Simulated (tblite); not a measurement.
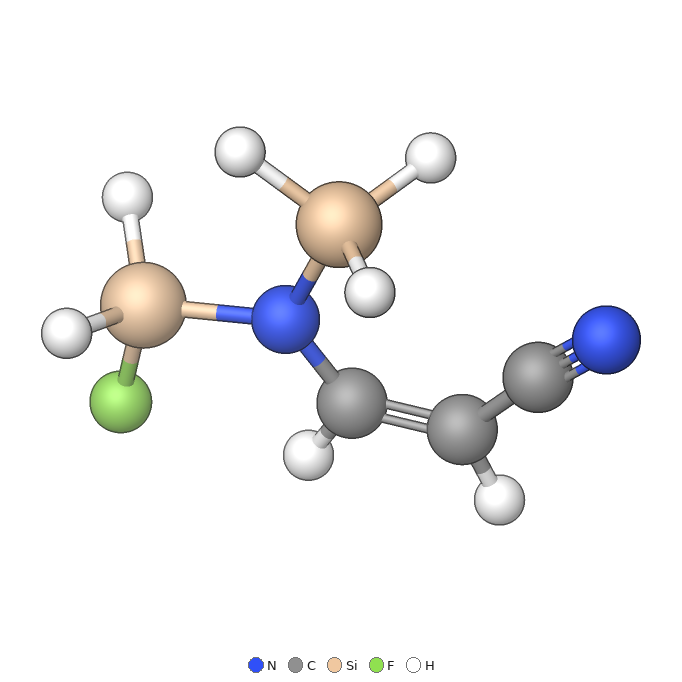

Multiple sticks mark multiple bonds (one Kekulé form).

Computed geometry: GFN2-xTB optimisation. A GFN2-xTB frequency run at this geometry shows a minimum.

Description:

Formula C3H7FN2Si2. SMILES: `N#C/C=C\N([SiH3])[SiH2]F`. It has no ring. Among its groups: nitrile, alkene, Si–H bond, Si–N bond. This geometry has Cs symmetry. Coordination: 1 C linear; 2 C trigonal planar; 1 N trigonal planar; 2 Si tetrahedral.

Timing: the GFN2-xTB harmonic vibrations run behind this (15 atoms in its input) took 0.67 s (wall time) on one thread of Intel Xeon Platinum 8375C, with a peak memory of 0.18 GiB. The host was shared with other jobs.
